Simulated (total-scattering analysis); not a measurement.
# Heating zinc-blende CdTe: what happens to the pair distribution function

512 atoms of zinc-blende CdTe were heated step by step at zero pressure. The method: classical molecular dynamics, Stillinger-Weber Cd-Te potential (Wang, Stroud and Markworth, Phys. Rev. B 40, 3129 (1989)). On the left stands the X-ray G(r) at three temperatures, each an average over 5.2 ps, on the right the mean square displacement along one direction. The run at 1830 K is left out, neither a sound crystal nor a full liquid.

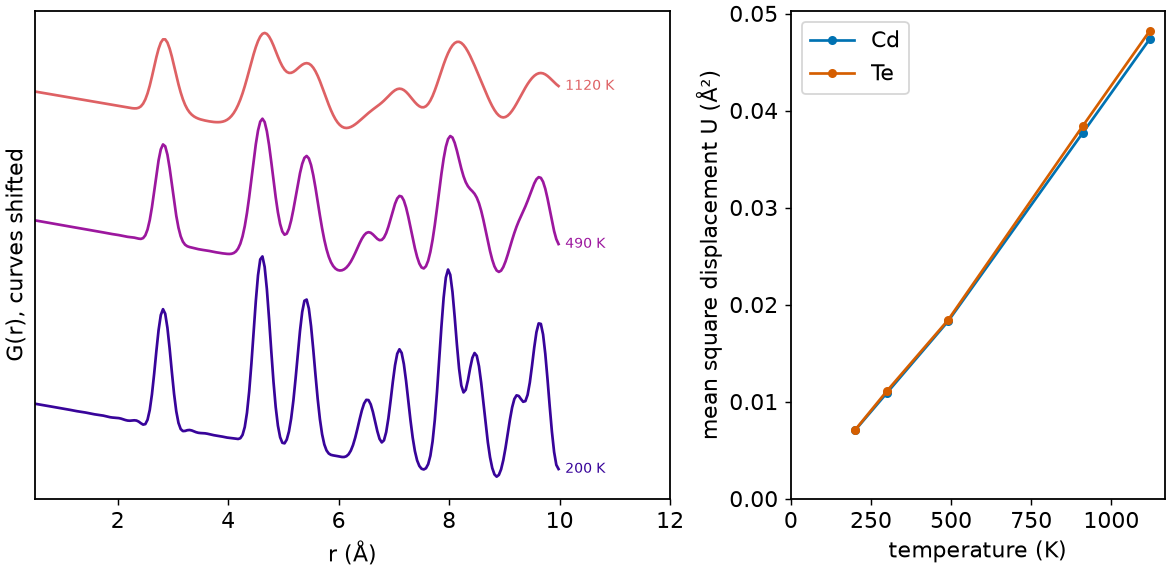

The peaks of G(r) are the distances between atoms; small ripples between them can come from the limited range of Q. Heating makes them wider and lower, since every atom swings further: U of Cd grows from 0.0070 Å² at 200 K to 0.047 Å² at 1120 K. Over that range T rises 5.6-fold and U between 6.7-fold (Cd) and 6.8-fold (Te), more than in proportion, since the vibrations aren't quite harmonic. The motion is classical, so U goes to zero with the temperature; real atoms keep their zero-point motion. None of the runs shown melted in its few picoseconds. A small perfect crystal without a surface can be heated well beyond its melting point before it melts.

Values given without a source come from calculations.

Measured cost: 28 s on 1 thread of Intel Xeon Platinum 8259CL at 2.50GHz (Skylake/Cascade Lake), shared host (LAMMPS, dynamics of 29042 steps in all, CdTe, 512 atoms).
